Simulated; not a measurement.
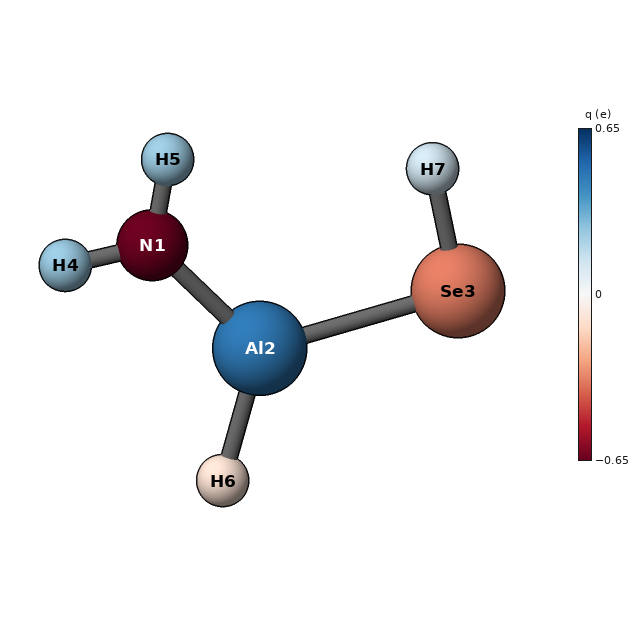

Atoms are coloured by their Mulliken charges. The computed structure is the end point of a PBE0-D4/def2-TZVP optimisation. No frequency run is at hand to confirm it as a minimum. Method: RKS PBE0-D4/def2-TZVP.

Which atom carries the highest charge (most positive or least negative)?

Answer. Al2 (0.46 e).

And the lowest?

Answer. N1 (−0.64 e).

List the Mulliken charges.

```csv
atom,value (e)
N1,−0.64
Al2,0.46
Se3,−0.33
H4,0.24
H5,0.23
H6,−0.09
H7,0.13
```

Mulliken values depend strongly on the basis set and can even reverse the polarity of a bond.

Time and hardware: the PBE0-D4/def2-TZVP relaxation behind this (7 atoms in its input) needed 24 s (wall time) on 2 threads of Arm Neoverse V1. The host was shared with other jobs. The program was a development build.
